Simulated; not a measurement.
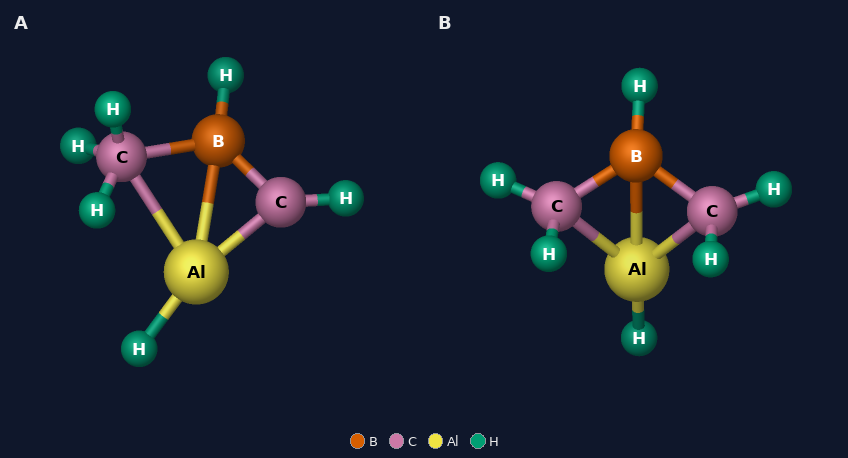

2 stationary structures of one formula. Geometries: PBE0-D4/def2-TZVP. Electronic energies: PBE0-D4/def2-TZVP, without zero-point energy. No frequency run is at hand to confirm each as a minimum. Each is one conformer, not always the lowest.

### Which structure is the most stable?

B is lowest; A lies 0.864 eV above it.

Cost: of two timed runs behind this (PBE0-D4/def2-TZVP; inputs of 10 atoms), the shorter needed 24 s of wall time and the longer 27 s, on 2 threads of Arm Neoverse V2. The hosts were shared with other jobs. The program was a development build.
